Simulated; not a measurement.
# Simulated STM of Ag(531)

Aim: Tersoff-Hamann images and vacuum spectra of Ag(531).

Program: an electronic-structure code. Level of theory: plane-wave DFT, PBE, built-in PAW, in the first sound run; inputs show where later runs differ. Results are calculated unless marked as measured.

**1. The structure**

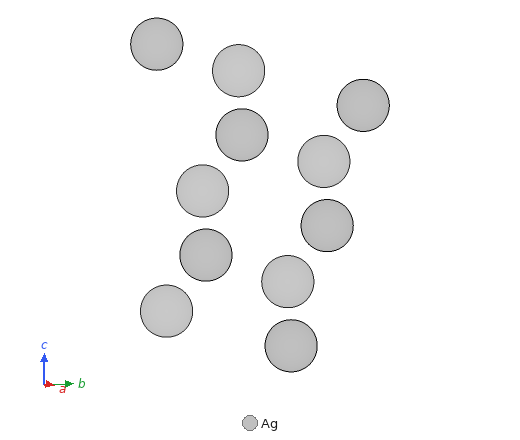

The cell as given, from the side, with the c axis up (silver light grey).

The cell holds 11 atoms: 11 Ag. Cell: a = 5.009 Å, b = 5.009 Å, c = 23.913 Å, α = 90.0°, β = 90.0°, γ = 99.6°. Vacuum lies along c.

**2. Relaxing the slab**

The structure is relaxed first, because levels and dipoles at a surface follow the positions of the outer atoms.

Input file input.yaml:

```yaml
crystal:
  lattice:
    - [5.00920652, 0.0, 0.0]
    - [-0.83486775, 4.93914424, 0.0]
    - [0.0, 0.0, 23.9133618037]
  atoms:
    - { symbol: Ag, position: [0.77142857, 0.62857143, 0.3554498138] }
    - { symbol: Ag, position: [0.02857143, 0.17142857, 0.384359851] }
    - { symbol: Ag, position: [0.28571429, 0.71428571, 0.4132698883] }
    - { symbol: Ag, position: [0.54285714, 0.25714286, 0.4421799255] }
    - { symbol: Ag, position: [0.8, 0.8, 0.4710899628] }
    - { symbol: Ag, position: [0.05714286, 0.34285714, 0.5] }
    - { symbol: Ag, position: [0.31428571, 0.88571429, 0.5289100372] }
    - { symbol: Ag, position: [0.57142857, 0.42857143, 0.5578200745] }
    - { symbol: Ag, position: [0.82857143, 0.97142857, 0.5867301117] }
    - { symbol: Ag, position: [0.08571429, 0.51428571, 0.615640149] }
    - { symbol: Ag, position: [0.34285714, 0.05714286, 0.6445501862] }
kpoints:
  mp_grid: { grid: [6, 6, 1] }
hamiltonian:
  xc: pbe
scf:
  occupations: { method: fermi_dirac, width: 0.1 }
  convergence: { dr2_threshold: 1.0e-08 }
efield:
  axis: 3
  dipole_correction: true
  ramp_position: 0.97
  ramp_width: 0.06
relax:
  f_tol: 0.015
  max_steps: 90
  constraints: [{ sites: [0, 1, 2] }]
output:
  write_potential: true
  write_density: true
  volumetric_format: npy
```

On the command line:

```
dft run input.yaml --threads 4 --pin off --max-ram 6144MiB --backend cpu --events-out ev --progress --plain --runs-dir out
```

Numbers of over 12 decimals in the logs are rounded to 6 here.

What it wrote:

```text
Engine: dft, x86_64-unknown-linux-gnu
Pseudopotentials: kind: paw
Pseudopotential: Ag, paw, valence charge 19, recommended cutoff 420 eV (normal), Ag.paw
Functional definition: PBE
  parameter kappa = 0.804
  parameter beta = 0.066725
  exchange = pbe_x(kappa = kappa, mu = beta*pi^2/3)
  correlation = pbe_c(beta = beta)
Crystal: 11 atoms, lattice volume = 591.645 Å³
Basis set: ecut = 420 eV, 11613 PW (Γ), exchange–correlation on 72×72×320 points (8 copies of the dense FFT grid, shifted against one another)
Bands: 126, of which v1, the nominal top of the filled ones, is band 105 counted from 1 (104 counted from 0)
Symmetry: 1 space group operations
k-points: 20 of 36 (time reversal used)
Non-local potential: Ag, projectors of the file, l = 0: 3, l = 1: 2, l = 2: 2, l = 3: 1
PAW form: soft (Blöchl's): semilocal exchange-correlation on the pseudo side does not see the compensation charge
PAW one-centre angular grid: Ag, 590 points (default); XC on 64 Gauss nodes
Initial density: superposition of atomic densities (neutral atoms: chi_scale 0, normalization atom), corrected by the library's trained network
Initial wavefunctions: pseudopotential atomic-orbital guess
Functional: x = pbe(κ = 0.804, μ = 0.219515), c = pbe(β = 0.066725)
SCF iter   1: F=—  HF=-83493.235767 eV  |F-HF|=—  |Δ(HF+E_count)|=         —  Δρ=1.04e-3  dr2=7.56e-3  ethr=1.77e-3  p=-0.000 e·Å  D=-2.11e-10 V/Å  ΔV_dip=0.00 eV  dr2_dipole=2.98e-9  V_vac-E_F(+/−)=4.06/4.06 eV  ⟨swp⟩=6.7  Hψ=10091  notcnv=0  defer=125
efield: sawtooth ramp at fractional position 0.9700 (set: `efield.ramp_position`, or a place that a band, a saddle search or an elastic batch's reference lends), width 0.0600; the density the first Hamiltonian is built on has a dipole p = -0.000 e·Å; the dipole correction subtracts the counter field D = -2.11e-10 V/Å, which shifts the + side's vacuum level by +0.00 eV against the − side's; the planar-averaged density in the ramp window peaks in size at 2.4e-6 e/Å³
preconditioner: auto → LDOS  [metal: Δε(μ)=0.094 eV  Ē_g=8.684 eV  σ=0.100 eV  W_gap=0.23  n_scr=120 (ndim 8)  ℏωp=16.8 eV  f_vac=0.622  D(μ)=2.58/eV (n_scr^D=6)  β→1.0]
SCF iter   2: F=—  HF=-83493.251775 eV  |F-HF|=—  |Δ(HF+E_count)|=   1.60e-2  Δρ=1.14e-3  dr2=7.33e-3  ethr=3.62e-6  p=-0.000 e·Å  D=-5.69e-7 V/Å  ΔV_dip=0.00 eV  dr2_dipole=3.71e-9  V_vac-E_F(+/−)=4.03/4.03 eV  ⟨swp⟩=3.0  Hψ=6313  notcnv=0  defer=187
SCF iter   3: F=—  HF=-83493.250144 eV  |F-HF|=—  |Δ(HF+E_count)|=   1.63e-3  Δρ=4.97e-4  dr2=1.13e-3  ethr=3.51e-6  p=-0.000 e·Å  D=-3.26e-6 V/Å  ΔV_dip=0.00 eV  dr2_dipole=1.29e-9  V_vac-E_F(+/−)=4.04/4.04 eV  ⟨swp⟩=2.0  Hψ=4520  notcnv=0  defer=187
SCF iter   4: F=—  HF=-83493.249825 eV  |F-HF|=—  |Δ(HF+E_count)|=   3.19e-4  Δρ=6.11e-5  dr2=3.64e-5  ethr=5.41e-7  p=0.000 e·Å  D=4.12e-7 V/Å  ΔV_dip=-0.00 eV  dr2_dipole=8.93e-11  V_vac-E_F(+/−)=4.03/4.03 eV  ⟨swp⟩=2.4  Hψ=4053  notcnv=0  defer=187
SCF iter   5: F=—  HF=-83493.249838 eV  |F-HF|=—  |Δ(HF+E_count)|=   1.28e-5  Δρ=3.29e-5  dr2=7.40e-6  ethr=1.74e-8  p=-0.000 e·Å  D=-7.41e-7 V/Å  ΔV_dip=0.00 eV  dr2_dipole=9.14e-13  V_vac-E_F(+/−)=4.03/4.03 eV  ⟨swp⟩=2.0  Hψ=3542  notcnv=0  defer=187
SCF iter   6: F=—  HF=-83493.249958 eV  |F-HF|=—  |Δ(HF+E_count)|=   1.20e-4  Δρ=7.36e-6  dr2=3.30e-7  ethr=3.54e-9  p=0.000 e·Å  D=8.78e-8 V/Å  ΔV_dip=-0.00 eV  dr2_dipole=3.97e-13  V_vac-E_F(+/−)=4.03/4.03 eV  ⟨swp⟩=2.0  Hψ=3677  notcnv=0  defer=184
SCF iter   7: F=—  HF=-83493.249958 eV  |F-HF|=—  |Δ(HF+E_count)|=   1.42e-7  Δρ=2.72e-6  dr2=4.76e-8  ethr=1.58e-10  p=-0.000 e·Å  D=-1.56e-7 V/Å  ΔV_dip=0.00 eV  dr2_dipole=2.20e-14  V_vac-E_F(+/−)=4.03/4.03 eV  ⟨swp⟩=3.1  Hψ=5623  notcnv=0  defer=184
SCF iter   8: F=-83493.249958 eV  HF=-83493.249958 eV  |F-HF|=1.14e-9  |Δ(HF+E_count)|=   5.40e-8  Δρ=1.07e-6  dr2=6.79e-9  ethr=4.78e-12  p=0.000 e·Å  D=7.86e-8 V/Å  ΔV_dip=-0.00 eV  dr2_dipole=4.39e-13  V_vac-E_F(+/−)=4.03/4.03 eV  ⟨swp⟩=8.9  Hψ=14998  notcnv=0
SCF 1 converged in 8 iterations: F = -83493.249958 eV  dr2 = 6.79e-9
  greatest PAW one-centre occupation: 1.000 electrons in one spin orbital (limit 2), on the Ag atom at site 4 (counted from 0), in its partial waves of l = 0
relax step   1: F+E_penalty+E_count = -83493.24995795 eV  Δ(F+E_penalty+E_count) = +0.000e0 eV  max|allowed force component| = 3.206e-1 eV/Å  Δτ_max = 0.0000 Å  (8 SCF iters, accepted)
Initial density: handed on by an earlier stage of this run
Initial wavefunctions: those handed on with the density
iter 1 solved again at ethr=3.36e-5 eV; its pass at ethr=3.10e-3 eV (dr2=7.02e-2 eV) is discarded
SCF iter   1: F=—  HF=-83493.318869 eV  |F-HF|=—  |Δ(HF+E_count)|=         —  Δρ=3.48e-3  dr2=6.66e-2  ethr=3.36e-5  p=0.000 e·Å  D=7.99e-8 V/Å  ΔV_dip=-0.00 eV  dr2_dipole=2.10e-6  V_vac-E_F(+/−)=4.05/4.05 eV  ⟨swp⟩=2.0  Hψ=9909  notcnv=0  defer=199
efield: sawtooth ramp at fractional position 0.9700 (set: `efield.ramp_position`, or a place that a band, a saddle search or an elastic batch's reference lends), width 0.0600; the density the first Hamiltonian is built on has a dipole p = 0.000 e·Å; the dipole correction subtracts the counter field D = 7.99e-8 V/Å, which shifts the + side's vacuum level by -0.00 eV against the − side's; the planar-averaged density in the ramp window peaks in size at 1.4e-7 e/Å³
preconditioner: auto → LDOS  [metal: Δε(μ)=0.131 eV  Ē_g=8.597 eV  σ=0.100 eV  W_gap=0.29  n_scr=120 (ndim 8)  ℏωp=16.8 eV  f_vac=0.619  D(μ)=2.75/eV (n_scr^D=6)  β→1.0]
SCF iter   2: F=—  HF=-83493.312850 eV  |F-HF|=—  |Δ(HF+E_count)|=   6.02e-3  Δρ=2.71e-3  dr2=7.11e-2  ethr=3.19e-5  p=-0.001 e·Å  D=-2.00e-4 V/Å  ΔV_dip=0.00 eV  dr2_dipole=8.37e-3  V_vac-E_F(+/−)=4.05/4.04 eV  ⟨swp⟩=2.0  Hψ=4412  notcnv=0  defer=199
SCF iter   3: F=—  HF=-83493.296579 eV  |F-HF|=—  |Δ(HF+E_count)|=   1.63e-2  Δρ=3.82e-4  dr2=9.21e-4  ethr=3.19e-5  p=-0.004 e·Å  D=-1.27e-3 V/Å  ΔV_dip=0.03 eV  dr2_dipole=1.30e-4  V_vac-E_F(+/−)=4.07/4.04 eV  ⟨swp⟩=2.0  Hψ=3973  notcnv=0  defer=199
SCF iter   4: F=—  HF=-83493.296746 eV  |F-HF|=—  |Δ(HF+E_count)|=   1.66e-4  Δρ=3.79e-4  dr2=8.73e-4  ethr=4.41e-7  p=-0.005 e·Å  D=-1.40e-3 V/Å  ΔV_dip=0.03 eV  dr2_dipole=1.78e-7  V_vac-E_F(+/−)=4.07/4.04 eV  ⟨swp⟩=2.2  Hψ=4646  notcnv=0  defer=199
SCF iter   5: F=—  HF=-83493.296540 eV  |F-HF|=—  |Δ(HF+E_count)|=   2.06e-4  Δρ=3.76e-5  dr2=7.04e-6  ethr=4.18e-7  p=-0.005 e·Å  D=-1.47e-3 V/Å  ΔV_dip=0.04 eV  dr2_dipole=2.44e-8  V_vac-E_F(+/−)=4.07/4.04 eV  ⟨swp⟩=2.0  Hψ=4265  notcnv=0  defer=199
[...]
SCF iter   6: F=—  HF=-83493.303634 eV  |F-HF|=—  |Δ(HF+E_count)|=   1.09e-4  Δρ=1.18e-5  dr2=8.49e-7  ethr=4.06e-9  p=-0.005 e·Å  D=-1.40e-3 V/Å  ΔV_dip=0.03 eV  dr2_dipole=4.44e-8  V_vac-E_F(+/−)=4.07/4.04 eV  ⟨swp⟩=2.0  Hψ=4367  notcnv=0  defer=204
SCF iter   7: F=—  HF=-83493.303634 eV  |F-HF|=—  |Δ(HF+E_count)|=   1.28e-7  Δρ=2.81e-6  dr2=7.28e-8  ethr=4.06e-10  p=-0.005 e·Å  D=-1.40e-3 V/Å  ΔV_dip=0.03 eV  dr2_dipole=1.01e-8  V_vac-E_F(+/−)=4.07/4.04 eV  ⟨swp⟩=2.0  Hψ=4224  notcnv=0  defer=204
SCF iter   8: F=—  HF=-83493.303634 eV  |F-HF|=—  |Δ(HF+E_count)|=   2.86e-8  Δρ=1.59e-6  dr2=1.54e-8  ethr=3.48e-11  p=-0.005 e·Å  D=-1.40e-3 V/Å  ΔV_dip=0.03 eV  dr2_dipole=1.07e-10  V_vac-E_F(+/−)=4.07/4.04 eV  ⟨swp⟩=2.0  Hψ=4316  notcnv=0  defer=204
SCF iter   9: F=-83493.303634 eV  HF=-83493.303634 eV  |F-HF|=1.18e-9  |Δ(HF+E_count)|=   1.18e-9  Δρ=4.44e-7  dr2=1.10e-9  ethr=4.78e-12  p=-0.005 e·Å  D=-1.40e-3 V/Å  ΔV_dip=0.03 eV  dr2_dipole=6.29e-11  V_vac-E_F(+/−)=4.07/4.04 eV  ⟨swp⟩=8.0  Hψ=14684  notcnv=0
SCF 3 converged in 9 iterations: F = -83493.303634 eV  dr2 = 1.10e-9
relax step   3: F+E_penalty+E_count = -83493.30363434 eV  Δ(F+E_penalty+E_count) = -6.964e-3 eV  max|allowed force component| = 8.344e-3 eV/Å  Δτ_max = 0.0456 Å  (9 SCF iters, accepted)
SCF iter   1: F=—  HF=-83493.304087 eV  |F-HF|=—  |Δ(HF+E_count)|=         —  Δρ=3.50e-4  dr2=7.25e-4  ethr=3.00e-6  p=-0.005 e·Å  D=-1.40e-3 V/Å  ΔV_dip=0.03 eV  dr2_dipole=9.86e-7  V_vac-E_F(+/−)=4.07/4.04 eV  ⟨swp⟩=3.4  Hψ=4884  notcnv=0  defer=204
efield: sawtooth ramp at fractional position 0.9700 (set: `efield.ramp_position`, or a place that a band, a saddle search or an elastic batch's reference lends), width 0.0600; the density the first Hamiltonian is built on has a dipole p = -0.005 e·Å; the dipole correction subtracts the counter field D = -1.40e-3 V/Å, which shifts the + side's vacuum level by +0.03 eV against the − side's; the planar-averaged density in the ramp window peaks in size at 3.5e-7 e/Å³
preconditioner: auto → LDOS  [metal: Δε(μ)=0.122 eV  Ē_g=8.631 eV  σ=0.100 eV  W_gap=0.28  n_scr=120 (ndim 8)  ℏωp=16.8 eV  f_vac=0.620  D(μ)=2.66/eV (n_scr^D=6)  β→1.0]
SCF iter   2: F=—  HF=-83493.303917 eV  |F-HF|=—  |Δ(HF+E_count)|=   1.70e-4  Δρ=2.60e-4  dr2=3.60e-4  ethr=3.47e-7  p=-0.005 e·Å  D=-1.40e-3 V/Å  ΔV_dip=0.03 eV  dr2_dipole=7.07e-6  V_vac-E_F(+/−)=4.07/4.04 eV  ⟨swp⟩=2.1  Hψ=4743  notcnv=0  defer=204
SCF iter   3: F=—  HF=-83493.303807 eV  |F-HF|=—  |Δ(HF+E_count)|=   1.10e-4  Δρ=2.39e-5  dr2=3.28e-6  ethr=1.72e-7  p=-0.005 e·Å  D=-1.42e-3 V/Å  ΔV_dip=0.03 eV  dr2_dipole=3.03e-7  V_vac-E_F(+/−)=4.07/4.04 eV  ⟨swp⟩=2.0  Hψ=3891  notcnv=0  defer=204
SCF iter   4: F=—  HF=-83493.303877 eV  |F-HF|=—  |Δ(HF+E_count)|=   6.92e-5  Δρ=1.58e-5  dr2=1.40e-6  ethr=1.57e-9  p=-0.005 e·Å  D=-1.45e-3 V/Å  ΔV_dip=0.03 eV  dr2_dipole=1.33e-9  V_vac-E_F(+/−)=4.07/4.04 eV  ⟨swp⟩=3.0  Hψ=5393  notcnv=0  defer=204
SCF iter   5: F=—  HF=-83493.303876 eV  |F-HF|=—  |Δ(HF+E_count)|=   2.74e-7  Δρ=3.62e-6  dr2=5.58e-8  ethr=6.72e-10  p=-0.005 e·Å  D=-1.44e-3 V/Å  ΔV_dip=0.03 eV  dr2_dipole=7.27e-10  V_vac-E_F(+/−)=4.07/4.04 eV  ⟨swp⟩=2.0  Hψ=4229  notcnv=0  defer=204
SCF iter   6: F=-83493.303876 eV  HF=-83493.303876 eV  |F-HF|=1.26e-8  |Δ(HF+E_count)|=   1.75e-8  Δρ=9.02e-7  dr2=3.90e-9  ethr=4.78e-12  p=-0.005 e·Å  D=-1.44e-3 V/Å  ΔV_dip=0.03 eV  dr2_dipole=1.22e-10  V_vac-E_F(+/−)=4.07/4.04 eV  ⟨swp⟩=8.4  Hψ=14735  notcnv=0
SCF 4 converged in 6 iterations: F = -83493.303876 eV  dr2 = 3.90e-9
relax step   4: F+E_penalty+E_count = -83493.30387640 eV  Δ(F+E_penalty+E_count) = -2.421e-4 eV  max|allowed force component| = 3.352e-3 eV/Å  Δτ_max = 0.0147 Å  (6 SCF iters, accepted)
NSCF: frozen V_eff on 20 k-points
the band table was solved once a step of the walk had ended and its energy, with any forces and stress, was formed, with the checks that follow a solve (13457 applications of the Hamiltonian). They found nothing against the state; the energy, forces and stress were not computed again (output.eigenvalues in the input reference)
WARN: The output density's exchange-correlation potential varies sharply where the density is thin. Do not read a vacuum level from v_tot or v_xc, or from such a field of the output density. On a cell that repeats whose density bears no net charge and no dipole along the vacuum's axis use v_es (v_loc + v_h of the components); under efield.dipole_correction with no amplitude use v_es + v_field, which holds any externa [...]
SCF converged after 6 iterations
Free energy (F): -83493.303876 eV
Harris-Foulkes:  -83493.303876 eV  (|F-HF|=1.26e-8)
Internal energy: -83493.211845 eV  (E = F + TS)
E sigma→0 (E₀):  -83493.257861 eV
Entropy (-TS):   -0.092031 eV (-8.366 meV/atom)
Fermi energy:    2.732907 eV
Dipole field:    D = -0.001435 V/Å  (p = -0.004690 e·Å, saw-weighted, corrected)
Work function:   Φ+ = 4.0715 eV   Φ− = 4.0372 eV
Levels:          The Fermi level and band energies are counted from a zero that moves with the ramp; work functions are not
--- Per-component energies (eV) ---
  E_band       = -5585.239241
  E_kinetic    = 5799.099325
  E_local      = -317154.101139  (includes V_loc(G=0)·N_el)
  E_nonlocal   = 884.013837
  E_hartree    = 155998.367158
  E_xc         = -2027.639110
  E_vxc        = -2575.340710  (∫ρ·V_xc dr)
  E_paw        = -42927.164022  (= ΣΔE_a)
  E_vpaw       = -4535.657515  (= ΣTr[D̂ρ^β])
  E_aug_tail   = 0.003542  (compensation charges beyond the density's cutoff)
  E_efield     = 0.000003  (sawtooth field / dipole correction)
  E_vefield    = 0.009918  (∫n·V_field dr)
  E_ewald      = 115934.208561
  E_smearing   = -0.092031  (= −TS)
  E_closure    = -0.000000  (closes the sum)
  Σ components = -83493.303876   (vs F -83493.303876, Δ=0.00e0)
--- Forces (eV/Å), atoms counted from 1 ---
  atom   1  Ag     0.00323524     0.02434445     0.27980018
  atom   2  Ag    -0.01223537     0.01004292    -0.06732834
  atom   3  Ag    -0.00112938    -0.02714992    -0.21318419
  atom   4  Ag     0.00335250     0.00059078    -0.00051745
  atom   5  Ag     0.00138558    -0.00146990    -0.00270713
  atom   6  Ag     0.00144404    -0.00098307    -0.00029105
  atom   7  Ag     0.00023887     0.00012330     0.00129463
  atom   8  Ag    -0.00113842    -0.00008583     0.00069726
  atom   9  Ag    -0.00000853     0.00036047     0.00052554
  atom  10  Ag     0.00150673    -0.00285368     0.00033221
  atom  11  Ag     0.00327487    -0.00286195     0.00137378
  max |Σ_I F_I| component: 7.39e-5 eV/Å
--- Band table (eV; the first three rows and the last of 20) ---
  k-point 0: bands = [... 101 lower, 0.8359, 2.8418, 3.2139, 4.2411, 4.3854, 4.4600, 5.0143, 5.5370, ... 17 higher]
  k-point 1: bands = [... 101 lower, 0.9997, 1.8574, 3.0492, 3.3101, 3.9896, 4.7037, 5.1162, 5.3537, ... 17 higher]
  k-point 2: bands = [... 101 lower, 0.3179, 1.4124, 1.7644, 3.4408, 3.6778, 3.9328, 5.1147, 5.3200, ... 17 higher]
  k-point 19: bands = [... 101 lower, 1.0532, 1.3420, 1.4789, 1.4904, 2.0670, 2.8436, 3.4170, 3.6808, ... 17 higher]
--- Relaxed structure (4 steps of the walk, 4 accepted, 0 SCFs on fresh bases) ---
  F+E_penalty+E_count = -83493.30387640 eV   max|allowed force component| = 3.352e-3 eV/Å
  atoms:
    - { symbol: Ag, position: [0.77142857, 0.62857143, 0.355450] }
    - { symbol: Ag, position: [0.028571, 0.17142857, 0.384360] }
    - { symbol: Ag, position: [0.28571429, 0.71428571, 0.4132698883] }
    - { symbol: Ag, position: [0.542319, 0.253859, 0.440757] }
    - { symbol: Ag, position: [0.801799, 0.795644, 0.471534] }
    - { symbol: Ag, position: [0.063397, 0.335480, 0.501904] }
    - { symbol: Ag, position: [0.325253, 0.877279, 0.530822] }
    - { symbol: Ag, position: [0.587271, 0.423480, 0.561687] }
    - { symbol: Ag, position: [0.840761, 0.959569, 0.591998] }
    - { symbol: Ag, position: [0.098613, 0.502253, 0.619560] }
    - { symbol: Ag, position: [0.355833, 0.045147, 0.643864] }
```

The job ended after 82 s (4 threads of Intel Xeon Platinum 8559C (Emerald Rapids), shared host; peak memory 2.2 GiB; 5.3 min of CPU time).

The steps of the relaxation:

| step | energy less that of the first step (eV) | largest force component (eV/Å) |
| --- | --- | --- |
| 1 | 0.0000 | 0.3206 |
| 2 | -0.0467 | 0.1105 |
| 3 | -0.0537 | 0.0083 |
| 4 | -0.0539 | 0.0034 |

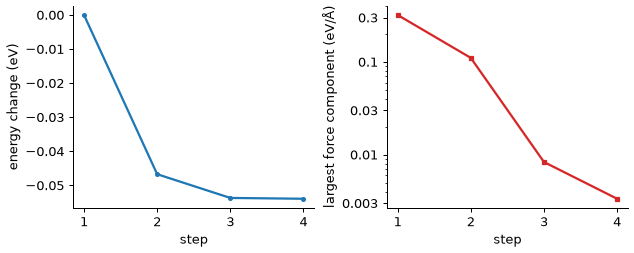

Energy and largest force along the relaxation.

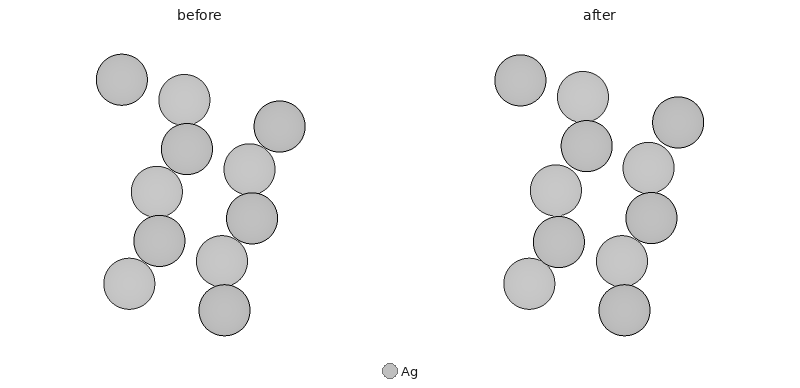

The structure before and after the relaxation, drawn at the same scale.

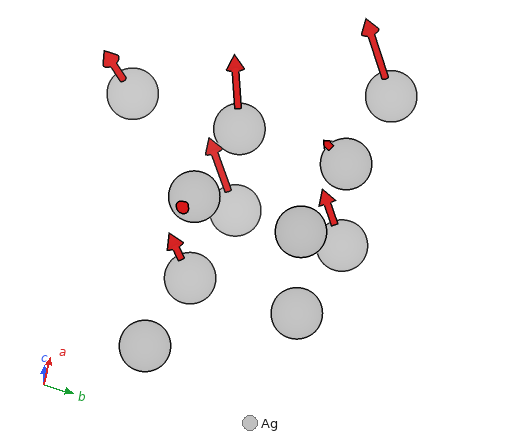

Displacements in the relaxation, exaggerated; the longest in the cell stands for 0.16 Å.

The atoms that moved most (Å):

| atom | dx | dy | dz | length |
| --- | --- | --- | --- | --- |
| Ag9 | 0.071 | -0.059 | 0.126 | 0.156 |
| Ag10 | 0.075 | -0.059 | 0.094 | 0.134 |
| Ag8 | 0.084 | -0.025 | 0.092 | 0.127 |
| Ag11 | 0.075 | -0.059 | -0.016 | 0.097 |
| Ag7 | 0.062 | -0.042 | 0.046 | 0.088 |
| Ag6 | 0.037 | -0.036 | 0.046 | 0.069 |
| Ag4 | 0.000 | -0.016 | -0.034 | 0.038 |
| Ag5 | 0.013 | -0.022 | 0.011 | 0.027 |

Numbers from this step:

```yaml
energy_at_zero_smearing: -83493.2579 eV
work_function_upper_face: 4.072 eV
work_function_lower_face: 4.037 eV
dipole_along_the_normal: -0.004690 e·Å
step_between_the_vacuum_levels: 0.03431 eV
```

The relaxation took 4 steps and lowered the energy by 0.054 eV; the largest force on the free atoms ends at 0.0034 eV/Å.

The work function of the upper face is 4.07 eV.

[end of part 1 of 3]

[Logs are printed without paths, hosts, clocks, repeated set-up lines and the standing remarks that a program may print on its own settings, such as how far it seeks lower states.]

[Hosts, paths, dates, database ids (printed as entryN), source tags and the programs' standing remarks are cut or masked in the printed files.]
